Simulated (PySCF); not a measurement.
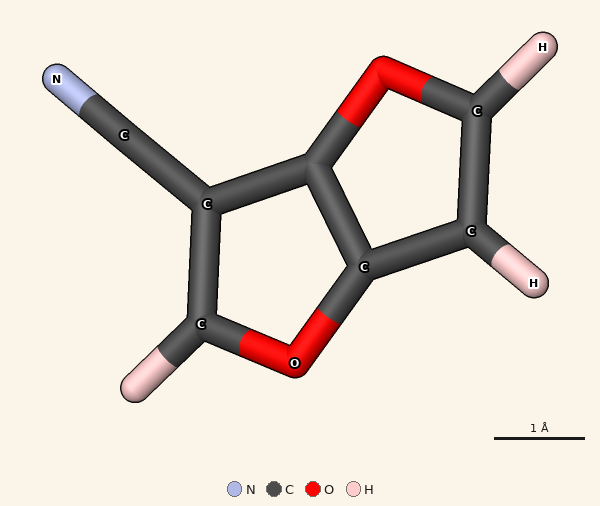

Figure 1. The input geometry (stick view, seen at a tilt). Bond lengths as drawn: C–C 1.37 to 1.42 Å, C–H 1.07 Å, C–N 1.15 Å and C–O 1.34 to 1.36 Å.

**Run report: C7H3NO2, excited-state calculation**

System: C7H3NO2, SMILES N#Cc1coc2ccoc12.
Method: TDA revPBE/6-31G-J, vertical, gas phase, core orbitals frozen in the response (PySCF 2.14.0).

The run did not end well. The geometry comes from this level: GFN2-xTB.

## Input
```
{"job": {"kind": "uv", "xc": "revPBE", "basis": "6-31G-J", "nstates": 12, "ntriplets": 5, "tda": true, "scf": {"diis": false, "max_cycle": 64}}, "charge": 0, "multiplicity": 1}
N      3.160724     1.930842    -0.940528
C      2.368920     1.174362    -0.603766
C      1.388185     0.258257    -0.194892
C      1.586485    -1.026488     0.266644
O      0.437345    -1.654050     0.580300
C     -0.548321    -0.772084     0.323613
C     -1.952594    -0.613832     0.364256
C     -2.155992     0.657428    -0.092472
O     -1.005464     1.299775    -0.411523
C     -0.025555     0.423559    -0.155936
H      2.500272    -1.570404     0.402938
H     -2.695024    -1.316669     0.677176
H     -3.063368     1.209790    -0.233539
```

The first line tells a small driver script what to run in PySCF; the rest is the geometry in Å.

Launch command:
```bash
OMP_NUM_THREADS=1 python <driver script> task.json out
```

## The program's output
```
final grid: 127984 points
cycle   1  E = -473.3850888439  dE =  2.175e+00  |g| = 6.599e-01  |ddm| = 4.828e+00
cycle   2  E = -472.9234086447  dE =  4.617e-01  |g| = 1.587e+00  |ddm| = 3.196e+00
cycle   3  E = -470.5865686013  dE =  2.337e+00  |g| = 3.437e+00  |ddm| = 5.081e+00
cycle   4  E = -450.4081003782  dE =  2.018e+01  |g| = 7.921e+00  |ddm| = 3.305e+01
cycle   5  E = -407.8825764722  dE =  4.253e+01  |g| = 9.624e+00  |ddm| = 6.017e+01
cycle   6  E = -350.4271942764  dE =  5.746e+01  |g| = 1.153e+01  |ddm| = 2.218e+02
cycle   7  E = -233.1625650457  dE =  1.173e+02  |g| = 1.322e+01  |ddm| = 3.669e+02
cycle   8  E = -237.1792217798  dE = -4.017e+00  |g| = 1.454e+01  |ddm| = 3.592e+02
cycle   9  E = -144.5808141172  dE =  9.260e+01  |g| = 1.539e+01  |ddm| = 3.635e+02
cycle  10  E = -218.4896540666  dE = -7.391e+01  |g| = 1.601e+01  |ddm| = 3.422e+02
[... 44 cycles left out ...]
cycle  55  E = -147.4184795218  dE =  7.082e+01  |g| = 1.528e+01  |ddm| = 3.117e+02
cycle  56  E = -218.2349690966  dE = -7.082e+01  |g| = 1.598e+01  |ddm| = 3.117e+02
cycle  57  E = -147.4184795218  dE =  7.082e+01  |g| = 1.528e+01  |ddm| = 3.117e+02
cycle  58  E = -218.2349690966  dE = -7.082e+01  |g| = 1.598e+01  |ddm| = 3.117e+02
cycle  59  E = -147.4184795218  dE =  7.082e+01  |g| = 1.528e+01  |ddm| = 3.117e+02
cycle  60  E = -218.2349690966  dE = -7.082e+01  |g| = 1.598e+01  |ddm| = 3.117e+02
cycle  61  E = -147.4184795218  dE =  7.082e+01  |g| = 1.528e+01  |ddm| = 3.117e+02
cycle  62  E = -218.2349690966  dE = -7.082e+01  |g| = 1.598e+01  |ddm| = 3.117e+02
cycle  63  E = -147.4184795218  dE =  7.082e+01  |g| = 1.528e+01  |ddm| = 3.117e+02
cycle  64  E = -218.2349690966  dE = -7.082e+01  |g| = 1.598e+01  |ddm| = 3.117e+02
SCF not converged, last energy = -218.2349690966
```

## Outcome

```tsv
quantity	value
outcome	not converged
total energy	−218.234969 hartree
HOMO	−106.66 eV
LUMO	−99.91 eV
dipole moment	457.33 D
hardware	1 CPU thread, shared host
wall time	82 s
peak memory	0.49 GiB
```

## What went wrong

Some settings of this run were drawn to be unusual or wrong. The run did not converge. At least one of its steps failed, so the values that rest on that step are not results.

Hardware used: one thread of Intel Xeon Platinum 8488C. The machine was shared with other jobs.
